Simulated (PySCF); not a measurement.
**C$_{6}$H$_{4}$F$_{2}$O$_{2}$: NMR shielding calculation**

C$_{6}$H$_{4}$F$_{2}$O$_{2}$, SMILES O=c1ccocc1C(F)F, computed with GIAO BLYP/pcSseg-1 NMR shielding, non-relativistic, IEF-PCM acetone (PySCF 2.14.0).

Some settings of this run were made unusual or wrong on purpose. The geometry comes from this level: GFN2-xTB. Figures and captions count atoms from 1; the log counts them from 0 in places.

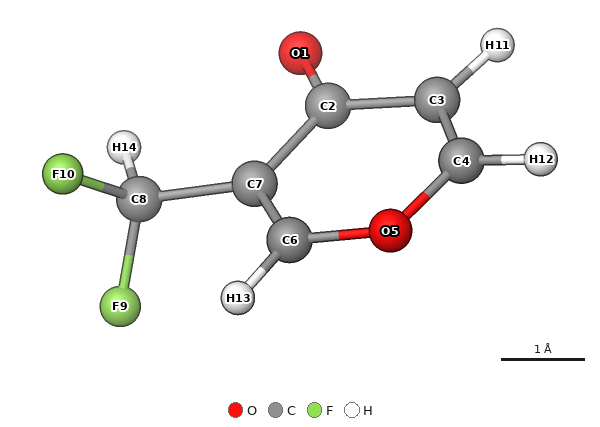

**Figure 1.** The structure as given in the input (ball-and-stick view, seen at a tilt; atoms are numbered from 1 in the order of the input). Bond lengths as drawn: C–C 1.34 to 1.50 Å, C–F 1.36 Å, C–H 1.08 to 1.10 Å and C–O 1.21 to 1.34 Å.

What the run reported:

```json
{"quantity": "outcome", "value": "converged"}
{"quantity": "total energy", "value": "−581.001052 hartree"}
{"quantity": "HOMO", "value": "−5.85 eV"}
{"quantity": "LUMO", "value": "−2.11 eV"}
{"quantity": "dipole moment", "value": "5.27 D"}
{"quantity": "isotropic shielding, O", "value": "−128.7 to 78.4 ppm"}
{"quantity": "isotropic shielding, C", "value": "4.0 to 56.1 ppm"}
{"quantity": "isotropic shielding, F", "value": "286.5 ppm"}
{"quantity": "isotropic shielding, H", "value": "23.3 to 25.2 ppm"}
{"quantity": "hardware", "value": "1 CPU thread, shared host"}
{"quantity": "wall time", "value": "24 s"}
{"quantity": "peak memory", "value": "0.89 GiB"}
```

Some settings of this run were drawn to be unusual or wrong. It converged; results that depend on the unusual settings are not reference values.

Input file:
```
{"job": {"xc": "BLYP", "basis": "pcSseg-1", "solvent": "acetone", "scf": {"guess": "random", "max_cycle": 51}, "kind": "nmr", "pop": false}, "charge": 0, "multiplicity": 1}
O     -0.071262     2.273458     0.264557
C     -0.396773     1.107973     0.155581
C     -1.775223     0.621812     0.203006
C     -2.055937    -0.683080     0.074458
O     -1.130547    -1.640018    -0.104416
C      0.146687    -1.265307    -0.157707
C      0.564278     0.010284    -0.042615
C      2.025745     0.349251    -0.113852
F      2.725292    -0.303583     0.850357
F      2.564664    -0.057384    -1.292634
H     -2.560175     1.345970     0.345119
H     -3.056276    -1.092130     0.102084
H      0.823293    -2.097504    -0.303716
H      2.195556     1.429784    -0.002388
```

The first line tells a small driver script what to run in PySCF; the rest is the geometry in Å.

Launched with:
```bash
OMP_NUM_THREADS=1 python <driver script> task.json out
```

Log:
```
start from random orthonormal orbitals
final grid: 134360 points
cycle   1  E = -528.8900820706  dE = -3.776e+02  |g| = 1.936e+01  |ddm| = 5.887e+02
cycle   2  E = -460.7463554270  dE =  6.814e+01  |g| = 1.447e+01  |ddm| = 1.642e+02
cycle   3  E = -493.5096916221  dE = -3.276e+01  |g| = 1.498e+01  |ddm| = 1.615e+02
cycle   4  E = -560.1609426877  dE = -6.665e+01  |g| = 9.286e+00  |ddm| = 2.295e+01
cycle   5  E = -570.8104302893  dE = -1.065e+01  |g| = 6.040e+00  |ddm| = 1.000e+01
cycle   6  E = -574.5687262982  dE = -3.758e+00  |g| = 5.115e+00  |ddm| = 8.205e+00
cycle   7  E = -580.2341528654  dE = -5.665e+00  |g| = 2.073e+00  |ddm| = 5.882e+00
cycle   8  E = -580.8276805736  dE = -5.935e-01  |g| = 9.718e-01  |ddm| = 2.136e+00
cycle   9  E = -580.9749957593  dE = -1.473e-01  |g| = 3.574e-01  |ddm| = 8.143e-01
cycle  10  E = -580.9962819842  dE = -2.129e-02  |g| = 1.347e-01  |ddm| = 4.183e-01
cycle  11  E = -581.0002142580  dE = -3.932e-03  |g| = 6.653e-02  |ddm| = 1.693e-01
cycle  12  E = -581.0009036800  dE = -6.894e-04  |g| = 2.831e-02  |ddm| = 8.663e-02
cycle  13  E = -581.0010296052  dE = -1.259e-04  |g| = 9.394e-03  |ddm| = 3.268e-02
cycle  14  E = -581.0010498753  dE = -2.027e-05  |g| = 2.713e-03  |ddm| = 1.020e-02
cycle  15  E = -581.0010514623  dE = -1.587e-06  |g| = 1.146e-03  |ddm| = 2.859e-03
cycle  16  E = -581.0010517838  dE = -3.214e-07  |g| = 3.353e-04  |ddm| = 1.122e-03
cycle  17  E = -581.0010518088  dE = -2.502e-08  |g| = 1.255e-04  |ddm| = 3.254e-04
cycle  18  E = -581.0010518105  dE = -1.732e-09  |g| = 8.843e-05  |ddm| = 1.408e-04
cycle  19  E = -581.0010518120  dE = -1.520e-09  |g| = 2.611e-05  |ddm| = 8.207e-05
cycle  20  E = -581.0010518121  dE = -1.055e-10  |g| = 1.386e-05  |ddm| = 3.139e-05
converged SCF energy = -581.0010518121

GIAO shielding tensors (ppm)
atom      isotropic    diamagn.    paramagn.     s11        s22        s33       span
  0 O     -128.652     404.099    -532.750   -557.650   -204.055    375.750    933.400
  1 C        4.000     243.634    -239.634    -75.701    -21.180    108.881    184.582
  2 C       50.509     259.180    -208.670    -40.458     56.931    135.055    175.513
  3 C       15.352     250.831    -235.479    -84.661     33.724     96.995    181.656
  4 O       78.411     395.838    -317.427    -80.843    -36.985    353.060    433.904
  5 C       15.192     250.656    -235.464    -82.584     25.463    102.696    185.281
  6 C       43.274     270.768    -227.494    -34.039     26.641    137.221    171.261
  7 C       56.111     237.314    -181.203     35.405     53.705     79.222     43.817
  8 F      286.505     473.924    -187.419    181.391    318.961    359.164    177.773
  9 F      286.529     473.907    -187.377    181.395    319.021    359.172    177.777
 10 H       25.203      30.459      -5.256     23.743     24.205     27.659      3.916
 11 H       23.639      27.894      -4.255     20.316     24.244     26.356      6.040
 12 H       23.297      30.086      -6.789     19.990     21.630     28.273      8.283
 13 H       24.160      28.769      -4.609     21.828     22.639     28.013      6.185
```

Hardware used: one thread of Arm Neoverse V2. The machine was shared with other jobs.
